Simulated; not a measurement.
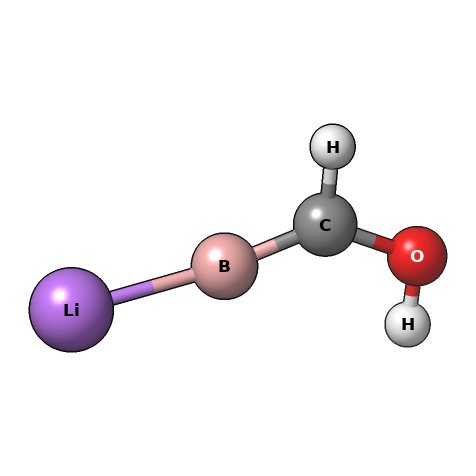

Rendered structure (ball-and-stick style).

Computed geometry: PBE0-D4/def2-TZVP optimisation. No frequency run is at hand to confirm it as a minimum.

Count the atoms of each element.

CH₂BLiO, 6 atoms: 1 carbon, 2 hydrogen, 1 boron, 1 lithium and 1 oxygen.

Which point group does it belong to?

Cs.

More results for the same structure follow; atom numbers are the same in all pictures, views and colours differ.

### Geometry

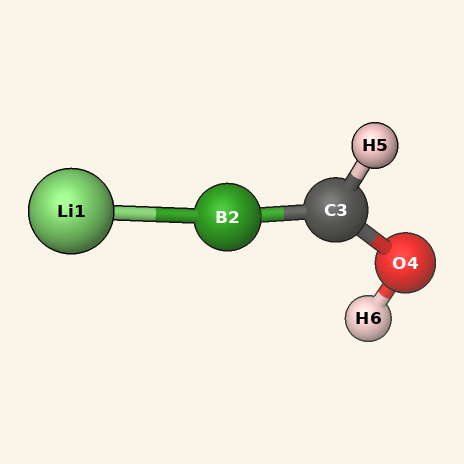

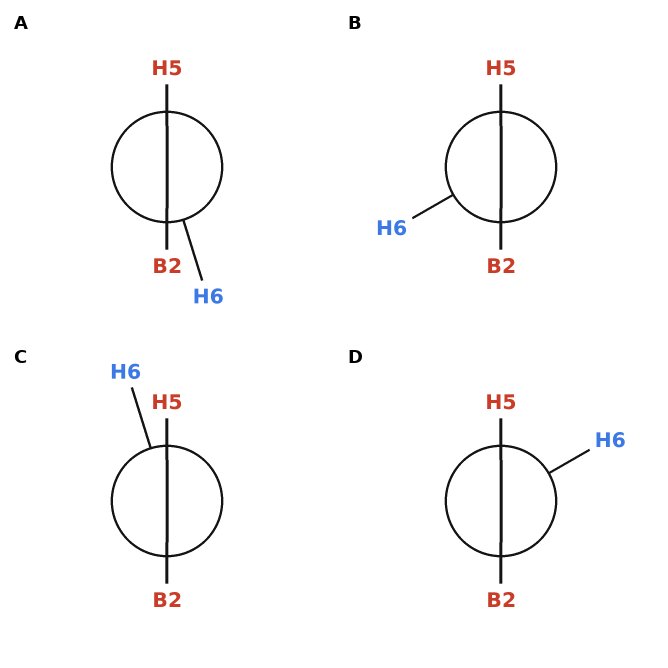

Depth is shown by fading: the farther an atom, the more it takes the colour of the background. Bonds that would overlap in a projection are set slightly apart. No frequency run is at hand to confirm it as a minimum.

Which Newman projection shows the view along C3–O4, with C3 in front?

A. The torsion angle B2–C3–O4–H6 is 0°, synperiplanar (eclipsed).

### Dipole moment

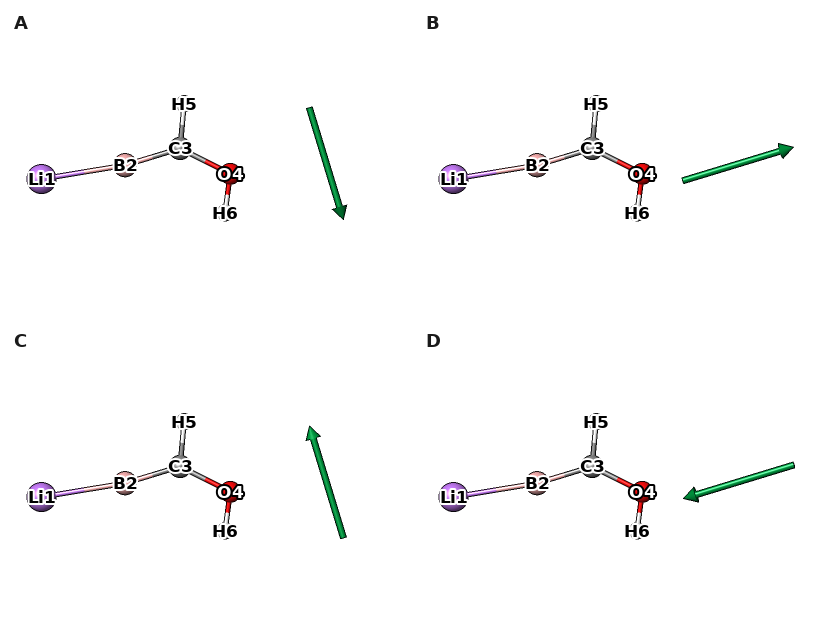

The same molecule four times, each with an arrow. No frequency run is at hand to confirm it as a minimum. Properties computed with RKS PBE0-D4/def2-TZVP.

Which arrow points along the dipole moment, from the negative to the positive end?

D. The dipole moment is 7.08 D; it points from the side of O4 to the side of Li1 (the outermost atoms at the two ends).

### Electronic properties

No frequency run is at hand to confirm it as a minimum. Properties computed with RKS PBE0-D4/def2-TZVPP.

What is the HOMO energy (Kohn–Sham orbital)?

−4.40 eV.

What is the HOMO–LUMO gap?

3.23 eV.

### Charges

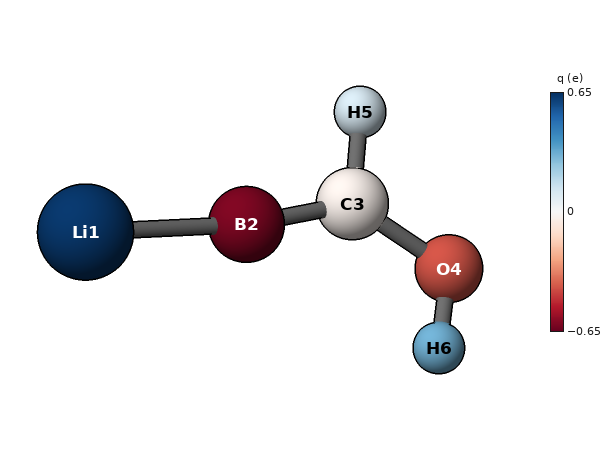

Atoms are coloured by their Mulliken charges. No frequency run is at hand to confirm it as a minimum. Properties computed with RKS PBE0-D4/def2-TZVP.

List the Mulliken charges.

| atom | value (e) |
| --- | --- |
| Li1 | 0.63 |
| B2 | −0.60 |
| C3 | −0.03 |
| O4 | −0.41 |
| H5 | 0.11 |
| H6 | 0.31 |

Mulliken values depend strongly on the basis set and can even reverse the polarity of a bond.

Wall times with 6 atoms in the input: PBE0-D4/def2-TZVPP, 2.2 s; PBE0-D4/def2-TZVP, 26 s. They ran on 2 threads of Arm Neoverse N1. Launch command: `dft run in.yaml --threads 2 --pin off --events-out ev --progress --plain --max-ram 4352MiB`. This isn't a like-for-like benchmark. The hosts were shared with other jobs. The program was a development build.
